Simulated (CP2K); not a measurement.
# CH3NOSi (SMILES O[SiH]1C=N1), step by step, part 3 of 4

CP2K 2026.2.

**4. A structure relaxation at PDG (held atoms (2, 1), held value 1.7525 angstrom, restraint k 0.5 a.u.) (run 4)**

molecule.xyz reads:

```xyz
7

O     -0.857998     1.087915    -1.249620
Si    -0.012640     0.585910     0.201110
C      0.837940    -1.025610     0.305630
N     -0.320500    -1.044530     0.879160
H     -1.612558     0.599835    -1.572360
H      0.309560     1.714790     1.018020
H      1.530960    -1.843960     0.203130
```

molecule.inp reads:

```
&GLOBAL
  PROJECT_NAME molecule
  RUN_TYPE GEO_OPT
  PRINT_LEVEL LOW
&END GLOBAL

&MOTION
  &GEO_OPT
    OPTIMIZER LBFGS
    MAX_ITER 100
    MAX_FORCE 0.001
    RMS_FORCE 6.7E-04
  &END GEO_OPT
  &CONSTRAINT
    &COLLECTIVE
      COLVAR 1
      INTERMOLECULAR T
      TARGET [angstrom] 1.7525
      &RESTRAINT
        K 0.5
      &END RESTRAINT
    &END COLLECTIVE
  &END CONSTRAINT
  &PRINT
    &TRAJECTORY
      &EACH
        GEO_OPT 1
      &END EACH
    &END TRAJECTORY
    &FORCES ON
      &EACH
        GEO_OPT 1
      &END EACH
    &END FORCES
    &RESTART OFF
    &END RESTART
    &RESTART_HISTORY OFF
    &END RESTART_HISTORY
  &END PRINT
&END MOTION

&FORCE_EVAL
  METHOD QS
  &DFT
    CHARGE 0
    MULTIPLICITY 1
    &QS
      METHOD PDG
      EPS_DEFAULT 1.0E-10
      &SE
        &COULOMB
          CUTOFF [angstrom] 50
          RC_RANGE [angstrom] 0
        &END COULOMB
        &EXCHANGE
          CUTOFF [angstrom] 50
          RC_RANGE [angstrom] 0
        &END EXCHANGE
      &END SE
    &END QS
    &POISSON
      PERIODIC NONE
      POISSON_SOLVER ANALYTIC
    &END POISSON
    &SCF
      SCF_GUESS ATOMIC
      EPS_SCF 1.0E-07
      MAX_SCF 100
      &DIAGONALIZATION
        ALGORITHM STANDARD
      &END DIAGONALIZATION
      &MIXING
        METHOD DIRECT_P_MIXING
        ALPHA 0.4
      &END MIXING
    &END SCF
    &PRINT
      &MOMENTS
        PERIODIC F
        REFERENCE COM
        MAX_MOMENT 1
      &END MOMENTS
      &MULLIKEN OFF
      &END MULLIKEN
      &HIRSHFELD OFF
      &END HIRSHFELD
    &END PRINT
  &END DFT
  # atoms, cell and kinds
  &SUBSYS
    &CELL
      ABC [angstrom] 19.1 19.6 18.6
      PERIODIC NONE
    &END CELL
    &TOPOLOGY
      COORD_FILE_NAME molecule.xyz
      COORD_FILE_FORMAT XYZ
      &CENTER_COORDINATES
      &END CENTER_COORDINATES
    &END TOPOLOGY
    &COLVAR
      &DISTANCE
        ATOMS 2 1
      &END DISTANCE
    &END COLVAR
  &END SUBSYS
&END FORCE_EVAL
```

On the command line:

```console
$ OMP_NUM_THREADS=1 cp2k.psmp -i molecule.inp -o molecule.out
```

Log:

```text
CP2K| version string:                                       CP2K version 2026.2
 CP2K| Input file name                                              molecule.inp

 GLOBAL| Basis set file name                                           BASIS_SET
 GLOBAL| Potential file name                                           POTENTIAL
 GLOBAL| Coordinate file name                                       molecule.xyz
 GLOBAL| Method name                                                        CP2K
 GLOBAL| Project name                                                   molecule
 GLOBAL| Run type                                                        GEO_OPT
 GLOBAL| FFT library                                                       FFTW3
 GLOBAL| Diagonalization library                                       ScaLAPACK
 GLOBAL| Global print level                                                  LOW
 GLOBAL| Total number of message passing processes                             1
 GLOBAL| Number of threads for this process                                    1
 GLOBAL| CPU model name                                                  UNKNOWN

          ----------------------------------------------------------------------
 COLVARS| COLVAR INPUT INDEX:        1
 COLVARS| BOND          >>> ATOMS:                                     2       1
          ----------------------------------------------------------------------
 RESTRAINT| Active restraint on COLLECTIVE section Nr.     1. K [a.u.]= 0.500000

 GENERATE|  Preliminary Number of Bonds generated:                             0
 GENERATE|  Achieved consistency in connectivity generation.

                                   2008 - 2015

 SEMIEMPIRICAL|                             Coulomb Integral cutoff/taper values
 SEMIEMPIRICAL| Cutoff [a.u.]                                             94.486
 SEMIEMPIRICAL| Taper  [a.u.]                                             94.486
 SEMIEMPIRICAL| Range  [a.u.]                                              0.000

 SEMIEMPIRICAL|                            Exchange Integral cutoff/taper values
 SEMIEMPIRICAL| Cutoff [a.u.]                                             94.486
 SEMIEMPIRICAL| Taper  [a.u.]                                             94.486
 SEMIEMPIRICAL| Range  [a.u.]                                              0.000

 TOTAL NUMBERS AND MAXIMUM NUMBERS

  Total number of            - Atomic kinds:                                   5
                             - Atoms:                                          7
                             - Shell sets:                                    11
                             - Shells:                                        11
                             - Primitive Cartesian functions:                 66
                             - Cartesian basis functions:                     19
                             - Spherical basis functions:                     19

  Maximum angular momentum of the orbital basis functions:                     1

 SCF PARAMETERS         Density guess:                                    ATOMIC
                        --------------------------------------------------------
                        max_scf:                                             100
                        max_scf_history:                                       0
                        max_diis:                                              4
                        --------------------------------------------------------
                        eps_scf:                                        1.00E-07
                        eps_scf_history:                                0.00E+00
                        eps_diis:                                       1.00E-01
                        eps_eigval:                                     1.00E-05
                        --------------------------------------------------------
                        level_shift [a.u.]:                             0.000000
                        --------------------------------------------------------
                        Mixing method:                           DIRECT_P_MIXING
                        --------------------------------------------------------
                        No outer SCF

 *******************************************************************************
 ***                     STARTING GEOMETRY OPTIMIZATION                      ***
 ***                                 L-BFGS                                  ***
 *******************************************************************************

 L-BFGS| RUNNING THE L-BFGS-B CODE
 L-BFGS| Machine precision = 2.220D-16

 L-BFGS| N =           21    M =            5
 L-BFGS| This problem is unconstrained.

 L-BFGS| At X0         0 variables are exactly at the bounds

 --------------------------
 OPTIMIZATION STEP:      1
 --------------------------

 Extrapolation method: initial_guess

 Number of electrons:                                                         22
 Number of occupied orbitals:                                                 11
 Number of molecular orbitals:                                                11

 Number of orbital functions:                                                 19
 Number of independent orbital functions:                                     19

 SCF WAVEFUNCTION OPTIMIZATION

[... 95 lines left out ...]
  Total energy [eV]:                                         -686.69917790386228
[... 65 lines left out ...]
 SE_DIPOLE| Derivative [a.u.]       0.00000000       0.00000000       0.00000000
[... 84 lines left out ...]
  Heat of formation [kcal/mol]:                                -4.24890868854157
[... 32 lines left out ...]
 OPT| RMS gradient is converged                                               NO
[... 83 lines left out ...]
 OPT| RMS step size is converged                                              NO
[... 73 lines left out ...]
 OPT| Total energy [hartree]                                      -25.6086851659
[... 68 lines left out ...]
 SE_DIPOLE| Dipole type                                             non-periodic
[... 49 lines left out ...]
  Step     Update method      Time    Convergence         Total energy    Change
[... 53 lines left out ...]
 OPT| Convergence limit for maximum gradient                        0.0010000000
[... 72 lines left out ...]
 OPT| Convergence limit for maximum step size                       0.0030000000
[... 65 lines left out ...]
 SE_DIPOLE| Moment [a.u.]          -0.33069765      -0.19815244       0.14183378
[... 68 lines left out ...]
  *** SCF run converged in    17 steps ***
[... 38 lines left out ...]
 OPT| Maximum gradient is converged                                           NO
[... 73 lines left out ...]
 OPT| Maximum step size is converged                                          NO
[... 63 lines left out ...]
 SE_DIPOLE| Moment [Debye]         -0.85077879      -0.51744456       0.30134901
[... 73 lines left out ...]
  Total energy [eV]:                                         -696.96378828803097
[... 34 lines left out ...]
 OPT| Convergence limit for RMS gradient                            0.0006700000
[... 72 lines left out ...]
 OPT| Convergence limit for RMS step size                           0.0015000000
[... 60 lines left out ...]
 SE_DIPOLE| Derivative [a.u.]       0.00000000       0.00000000       0.00000000
[... 78 lines left out ...]
  *** SCF run converged in    16 steps ***
[... 38 lines left out ...]
 OPT| Maximum gradient is converged                                           NO
[... 72 lines left out ...]
 OPT| Maximum step size is converged                                          NO
[... 64 lines left out ...]
 SE_DIPOLE| Moment [Debye]         -1.07265982      -0.53365381       0.26271035
[... 73 lines left out ...]
  Total energy [eV]:                                         -696.98432910659983
[... 34 lines left out ...]
 OPT| Convergence limit for RMS gradient                            0.0006700000
[... 71 lines left out ...]
 OPT| Convergence limit for RMS step size                           0.0015000000
[... 61 lines left out ...]
 SE_DIPOLE| Derivative [a.u.]       0.00000000       0.00000000       0.00000000
[... 76 lines left out ...]
  Heat of formation [kcal/mol]:                                -8.72384747237383
[... 32 lines left out ...]
 OPT| RMS gradient is converged                                               NO
[... 71 lines left out ...]
 OPT| RMS step size is converged                                              NO
[... 67 lines left out ...]
 OPT| Total energy [hartree]                                      -25.6118373611
[... 67 lines left out ...]
 SE_DIPOLE| Dipole type                                             non-periodic
[... 49 lines left out ...]
  Step     Update method      Time    Convergence         Total energy    Change
[... 56 lines left out ...]
 OPT| Convergence limit for maximum gradient                        0.0010000000
[... 69 lines left out ...]
 OPT| Convergence limit for maximum step size                       0.0030000000
[... 62 lines left out ...]
 SE_DIPOLE| Moment [a.u.]          -0.45583144      -0.18527398       0.17376863
[... 67 lines left out ...]
  *** SCF run converged in    16 steps ***
[... 38 lines left out ...]
 OPT| Maximum gradient is converged                                           NO
[... 71 lines left out ...]
 OPT| Maximum step size is converged                                          NO
[... 63 lines left out ...]
 SE_DIPOLE| Moment [Debye]         -1.20873635      -0.47512013       0.50975897
[... 75 lines left out ...]
  Total energy [eV]:                                         -696.98849900405889
[... 1 line left out ...]
  Atomic reference energy [eV]:                               696.60557208324428
  Heat of formation [kcal/mol]:                                -8.83050527320705

 SE_DIPOLE| Dipole type                                             non-periodic
 SE_DIPOLE| Moment [a.u.]          -0.47666901      -0.18515294       0.20187845
 SE_DIPOLE| Moment [Debye]         -1.21157167      -0.47061178       0.51312378
 SE_DIPOLE| Derivative [a.u.]       0.00000000       0.00000000       0.00000000

 ENERGY| Total FORCE_EVAL ( QS ) energy [hartree]            -25.611926696393464

 L-BFGS| At iterate   40    f= -2.56119D+01    |proj g|=  6.40299D-04

 OPT| **************************************************************************
 OPT| Step number                                                             40
 OPT| Optimization method                                                  LBFGS
 OPT| Total energy [hartree]                                      -25.6119266964
 OPT| Effective energy change [hartree]                            -0.0000030650
 OPT| Decrease in energy                                                     YES
 OPT| Used time [s]                                                        0.034
 OPT|
 OPT| Maximum step size                                             0.0021974348
 OPT| Convergence limit for maximum step size                       0.0030000000
 OPT| Maximum step size is converged                                         YES
 OPT|
 OPT| RMS step size                                                 0.0009354827
 OPT| Convergence limit for RMS step size                           0.0015000000
 OPT| RMS step size is converged                                             YES
 OPT|
 OPT| Maximum gradient                                              0.0006402988
 OPT| Convergence limit for maximum gradient                        0.0010000000
 OPT| Maximum gradient is converged                                          YES
 OPT|
 OPT| RMS gradient                                                  0.0002859469
 OPT| Convergence limit for RMS gradient                            0.0006700000
 OPT| RMS gradient is converged                                              YES
 OPT| **************************************************************************
 OPT| Estimated peak process memory after this step [MiB]                    139

 *******************************************************************************
 ***                    GEOMETRY OPTIMIZATION COMPLETED                      ***
 *******************************************************************************

 write_final_structure: Optimization converged, writing XYZ file gladly:
  molecule-FINAL-1_40.xyz

 write_final_structure: Optimization converged, writing CIF file gladly:
  molecule-FINAL-1_40.cif

 write_final_structure: Done!

                    Reevaluating energy at the minimum

 Extrapolation method: ASPC

 Number of electrons:                                                         22
 Number of occupied orbitals:                                                 11
 Number of molecular orbitals:                                                11

 Number of orbital functions:                                                 19
 Number of independent orbital functions:                                     19

 SCF WAVEFUNCTION OPTIMIZATION

  Step     Update method      Time    Convergence         Total energy    Change
  ------------------------------------------------------------------------------
     1 P_Mix/Diag. 0.40E+00    0.0     0.00587425       -25.6137690666 -2.56E+01
     2 P_Mix/Diag. 0.40E+00    0.0     0.00486863       -25.6137884711 -1.94E-05
     3 DIIS/Diag.  0.69E-03    0.0     0.00910154       -25.6138051051 -1.66E-05
     4 DIIS/Diag.  0.16E-03    0.0     0.00035764       -25.6138567706 -5.17E-05
     5 DIIS/Diag.  0.26E-03    0.0     0.00023609       -25.6138561687  6.02E-07
     6 DIIS/Diag.  0.19E-03    0.0     0.00065745       -25.6138566080 -4.39E-07
     7 DIIS/Diag.  0.57E-05    0.0     0.00002216       -25.6138571514 -5.43E-07
     8 DIIS/Diag.  0.13E-05    0.0     0.00000444       -25.6138571517 -3.87E-10
     9 DIIS/Diag.  0.62E-06    0.0     0.00000215       -25.6138571518 -3.04E-11
    10 DIIS/Diag.  0.11E-06    0.0     0.00000026       -25.6138571518 -5.57E-12
    11 DIIS/Diag.  0.73E-07    0.0     0.00000016       -25.6138571518 -2.24E-13
    12 DIIS/Diag.  0.70E-07    0.0     0.00000019       -25.6138571518 -3.55E-14
    13 DIIS/Diag.  0.51E-07    0.0     0.00000008       -25.6138571518 -7.82E-14

  *** SCF run converged in    13 steps ***

  Core-core repulsion energy [eV]:                           1114.29927651688399
  Core Hamiltonian energy [eV]:                             -1119.33055965380458
  Two-electron integral energy [eV]:                        -1383.91443173428070
  Electronic energy [eV]:                                   -1811.28777552094471

  Total energy [eV]:                                         -696.98849900406083

  Atomic reference energy [eV]:                               696.60557208324428
  Heat of formation [kcal/mol]:                                -8.83050527325163

 SE_DIPOLE| Dipole type                                             non-periodic
 SE_DIPOLE| Moment [a.u.]          -0.47666944      -0.18515310       0.20187828
 SE_DIPOLE| Moment [Debye]         -1.21157274      -0.47061218       0.51312336
 SE_DIPOLE| Derivative [a.u.]       0.00000000       0.00000000       0.00000000

 ENERGY| Total FORCE_EVAL ( QS ) energy [hartree]            -25.611926696393532

 MEMORY| Estimated peak process memory [MiB]                                 139

 -------------------------------------------------------------------------------
 -                                                                             -
 -                                T I M I N G                                  -
 -                                                                             -
 -------------------------------------------------------------------------------
 SUBROUTINE                       CALLS  ASD         SELF TIME        TOTAL TIME
                                MAXIMUM       AVERAGE  MAXIMUM  AVERAGE  MAXIMUM
 CP2K                                 1  1.0    0.004    0.004    1.505    1.505
 cp_geo_opt                           1  2.0    0.000    0.000    1.492    1.492
 geoopt_lbfgs                         1  3.0    0.002    0.002    1.492    1.492
 cp_eval_at                          43  5.0    0.008    0.008    1.470    1.470
 cp_opt_gopt_step                    40  4.0    0.008    0.008    1.465    1.465
 qs_forces                           42  6.0    0.004    0.004    1.436    1.436
 qs_energies                         43  7.0    0.002    0.002    1.384    1.384
 scf_env_do_scf                      43  8.0    0.002    0.002    1.266    1.266
 scf_env_do_scf_inner_loop          724  9.0    0.053    0.053    1.264    1.264
 qs_scf_new_mos                     724 10.0    0.010    0.010    0.829    0.829
 calculate_dm_sparse                766 11.0    0.003    0.003    0.506    0.506
 cp_dbcsr_plus_fm_fm_t              766 12.0    0.009    0.009    0.502    0.502
 dbcsr_multiply_generic             766 13.0    0.031    0.031    0.403    0.403
 rebuild_ks_matrix                  766 10.8    0.002    0.002    0.307    0.307
 build_se_fock_matrix               766 11.8    0.011    0.011    0.305    0.305
 -------------------------------------------------------------------------------

 -------------------------------------------------------------------------------
```

It took 1.9 s on 1 thread of Arm Neoverse N1, shared host; peak memory 0.14 GiB.

Step by step:

```
step  energy from the first frame kept (eV)
   1                                 0.0000
   3                                -0.1053
   5                                -0.1649
   7                                -0.1846
   9                                -0.1986
  11                                -0.2068
  13                                -0.2112
  15                                -0.2127
  17                                -0.2137
  19                                -0.2150
  21                                -0.2165
  23                                -0.2182
  25                                -0.2201
  27                                -0.2216
  29                                -0.2224
  31                                -0.2239
  33                                -0.2251
  35                                -0.2258
  37                                -0.2266
  39                                -0.2270
  41                                -0.2270
```

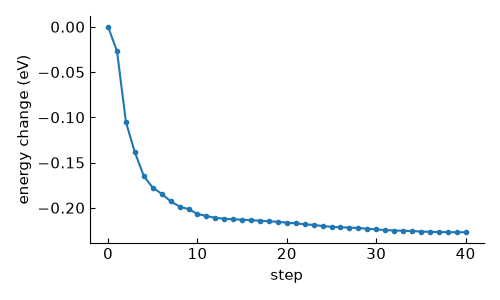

Energy along the run.

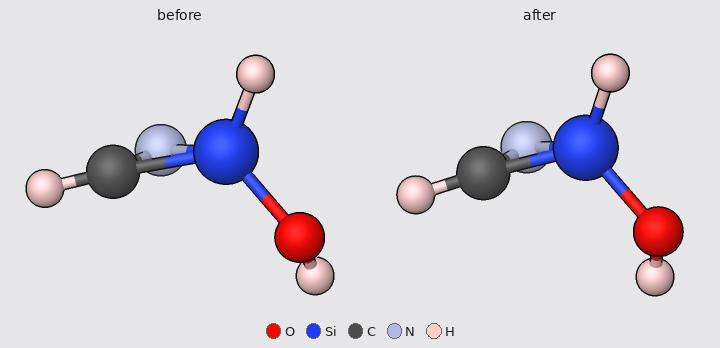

Before and after, at one scale.

After the run. Bond lengths: O1–Si2 1.720 Å, Si2–C3 1.681 Å, Si2–N4 1.733 Å, C3–N4 1.286 Å, O1–H5 0.951 Å, Si2–H6 1.398 Å, C3–H7 1.090 Å. Some angles: O1–Si2–C3 117.9°, O1–Si2–N4 117.4°, C3–Si2–N4 44.2°, Si2–C3–N4 70.0°, Si2–N4–C3 65.7°, O1–Si2–H6 111.7°, C3–Si2–H6 125.4°, N4–Si2–H6 124.5°, Si2–O1–H5 114.8°, Si2–C3–H7 161.0°.

Runs 5 to 7 aren't shown in full; the table further down has their settings and results.

(Continued in part 4 of 4.)
